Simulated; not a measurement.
CBF$_{3}$Ga (SMILES FB(F)[C+](F)[Ga]) (charge +1, triplet)

Input

```
basis:
  gaussian: {orbitals: def2-TZVPD}
crystal:
  periodic: [false, false, false]
  atoms:
    - {symbol: C, position_ang: [-0.863995, 0.548765, -2.120429]}
    - {symbol: B, position_ang: [-1.374479, 0.404635, -0.646228]}
    - {symbol: F, position_ang: [-0.860615, -0.361662, 0.256834]}
    - {symbol: F, position_ang: [-2.431411, 1.191301, -0.435983]}
    - {symbol: F, position_ang: [0.116410, -0.029893, -2.710760]}
    - {symbol: Ga, position_ang: [-2.181984, 1.962119, -2.991043]}
hamiltonian: {xc: {name: PBE0}}
magnetization: {spin_polarized: true, initial_magnetization: 2}
output: {forces: true, orbitals: {seedname: orbitals}}
total_charge: 1
```

Launched as:

```sh
dft run input.yaml --threads 1 --pin off --max-ram 2610MiB --events-out events.jsonl --progress --plain --runs-dir runs
```

Geometry: r2SCAN-D4/def2-SVP.

Theory: isolated molecule in a Gaussian basis; Kohn-Sham density functional theory, functional PBE0.

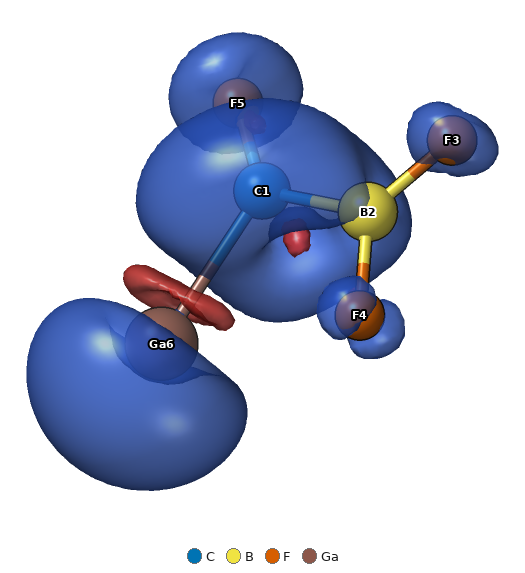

Figure 1. Isosurfaces of the spin density at +0.02 (blue) and −0.02 e/Å³ (red), seen at an oblique angle.

> Where is the unpaired spin?

The unpaired spin (2 electrons) lies mostly on C1 (about 1.0), Ga6 (about 0.6), F5 (about 0.2) and B2 (about 0.2), in electrons by Hirshfeld's partition.

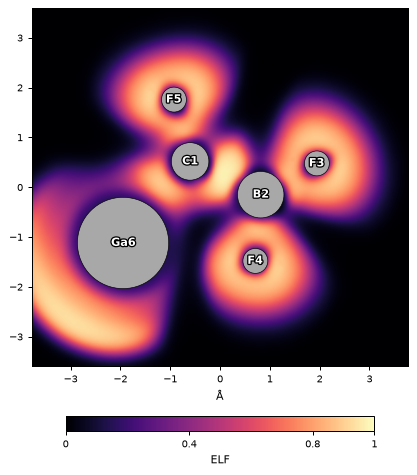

Figure 2. Electron localisation function on the molecular plane. Grey discs cover the atomic cores.

> Interpret the plot.

The section cuts through C, B, F and Ga sites.
C–F (1.28 Å): the ELF peaks at about 0.85 between the atoms, as expected for a polar covalent bond.
B–F (1.29 Å): the ELF peaks at about 0.85 between the atoms (a polar covalent bond).
C–B (1.57 Å): the ELF peaks at about 1 between the atoms (a shared electron pair).
C–Ga (2.12 Å): the ELF peaks at about 0.85 in the valence shell of C, 0.7 Å from its nucleus, and is about 0.50 at the midpoint.
B–F (1.33 Å): the ELF peaks at about 0.85 between the atoms; a polar covalent bond.
The ELF also peaks beside F4, F3 and F5, away from the bonds: non-bonding electrons, paired or unpaired.

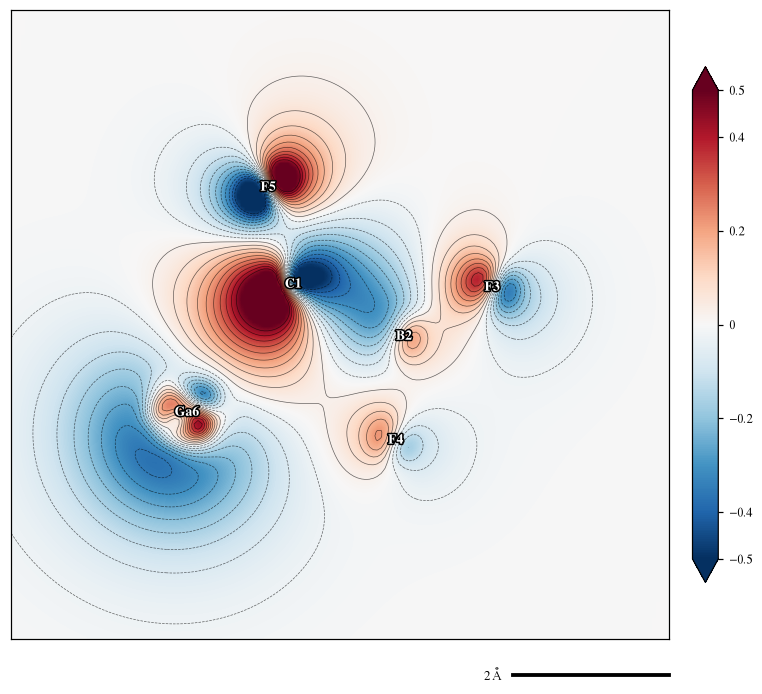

Figure 3. The HOMO−1 (α) on the molecular plane (values in Å⁻³ᐟ²; the overall sign is arbitrary).

> Where does this orbital lie, and at what energy?

By Hirshfeld shares it lies mainly on Ga6 (about 55 %), C1 (about 25 %) and F5 (about 10 %); it is symmetric in the molecular plane (an in-plane orbital: σ, lone-pair or in-plane π type). Its energy is −13.51 eV.

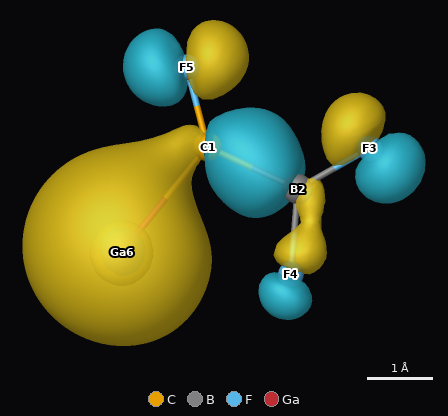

Figure 4. The HOMO (β) at ±0.1 Å⁻³ᐟ² (yellow and cyan are the two phases), seen across its widest extent.

> What is the character of this orbital?

By Hirshfeld shares it lies mainly on Ga6 (about 55 %), C1 (about 15 %), F5 (about 10 %), F3 (about 10 %) and B2 (about 10 %); it is symmetric in the molecular plane (an in-plane orbital: σ, lone-pair or in-plane π type). Its energy is −15.50 eV.

Run time: the run behind this (6 atoms in its input) took 21 s of wall time on one thread of Intel Xeon 6975P-C (Granite Rapids). The host was shared, so the time is rough. The program was a development build.
